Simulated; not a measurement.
```sh
dft run in.yaml --threads 2 --pin off --events-out ev --progress --plain --max-ram 4352MiB
```

```yaml
crystal:
  periodic: [false, false, false]
  atoms:
    - {symbol: B, position_ang: [-0.452565, 0.772348, -1.635630]}
    - {symbol: Si, position_ang: [0.591429, -0.389094, -0.372956]}
    - {symbol: C, position_ang: [0.001056, -0.335701, 1.355041]}
    - {symbol: C, position_ang: [-0.409515, -0.281603, 2.488094]}
    - {symbol: H, position_ang: [-0.131862, 0.795526, -2.787930]}
    - {symbol: H, position_ang: [-1.379688, 1.443603, -1.296661]}
    - {symbol: H, position_ang: [2.020985, 0.031994, -0.393743]}
    - {symbol: H, position_ang: [0.529900, -1.800934, -0.846527]}
    - {symbol: H, position_ang: [-0.769741, -0.236138, 3.490302]}
basis:
  gaussian: {orbitals: def2-TZVPP}
hamiltonian: {xc: pbe, dispersion: d4}
```

What structure does this define?

Formula C₂H₅BSi. SMILES: `B[SiH2]C#C`. It has no ring. Among its groups: alkyne, Si–H bond, B–H bond. The point group is Cs. Coordination: 1 B trigonal planar; 1 Si tetrahedral; 2 C linear.

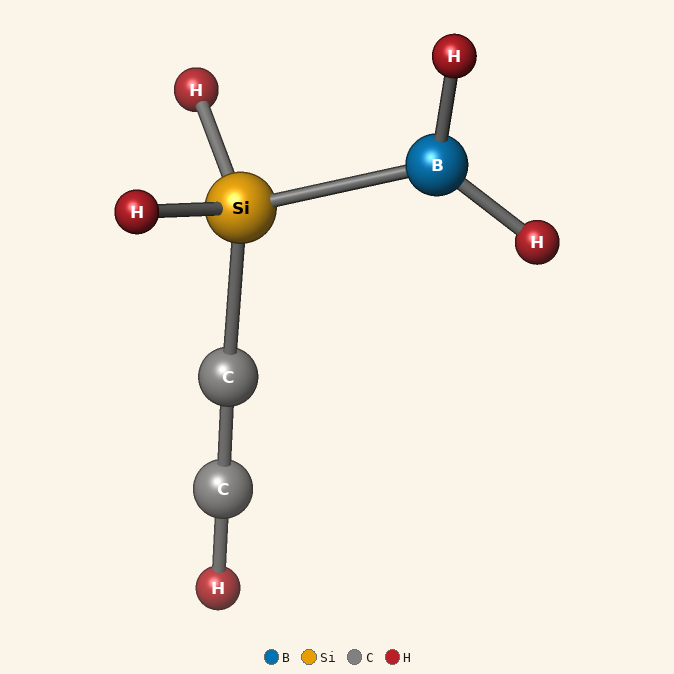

Time and hardware: the PBE-D4/def2-TZVPP run behind this (9 atoms in its input) took 2 s (wall time) on 2 threads of Arm Neoverse V1. The host was shared with other jobs. The program was a development build.
